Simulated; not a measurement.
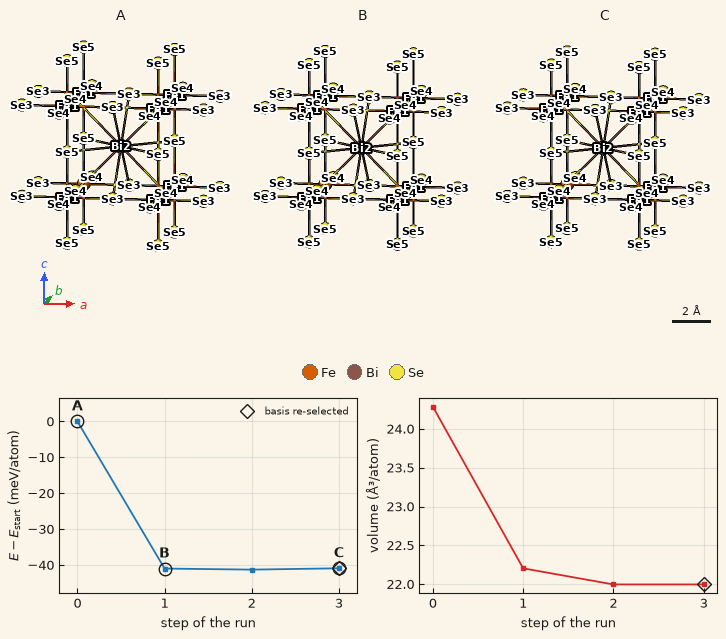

Frames of a relaxation of a crystal of FeBiSe3 (a generated structure, set up in Pm-3m) (coarse preliminary run), marked on the history of the run. A ball-and-stick model of the cell of the calculation, seen slightly off an axis.

Method: DFT PBE, scalar-relativistic, plane waves, PAW. (plane-wave cutoff 420 eV; k-point mesh 4 × 4 × 4; occupations gaussian; smearing width 0.1 eV; collinear spin; cell and atoms relaxed; force threshold 0.04 eV/Å; at most 70 steps)

Describe the path.

Answer. After 2 accepted moves (3 points after the start) the energy has fallen by 40.9 meV per atom. All forces vanish by symmetry, so only the cell relaxes. Pressure: −5.35 GPa at the start and 0.13 GPa at the end. At 1 point the geometry stayed and the basis and grid were re-selected for the new cell (energy shift of 0.4 meV per atom at most each time). The atoms keep their places relative to the cell (all moves are under 0.005 Å). The volume changes by −9.4 %, with a = b = c 4.952 → 4.791 Å (−3.2 %). Near-neighbour distances that change, for instance: Bi2–Se3 3.502 → 3.388 Å, Fe1–Se3 2.476 → 2.396 Å. The space group stays Pm-3m (No. 221). The run took 45 s on 1 thread of Arm Neoverse V1, with other jobs on the host, peak memory 0.48 GiB. Energy changes below include the shifts from bases selected anew. From step 0 to 1: volume −8.6 %, energy −41.0 meV per atom. From step 1 to 3: volume −0.9 %, energy +0.1 meV per atom.

| step | E − E(0), meV/atom | pressure, GPa | volume, Å³/atom | note |
| --- | --- | --- | --- | --- |
| 0 | 0.00 | -5.35 | 24.286 |  |
| 1 | -40.98 | -0.53 | 22.204 |  |
| 2 | -41.28 | 0.13 | 21.996 |  |
| 3 | -40.91 | 0.13 | 21.996 | same geometry, new basis |
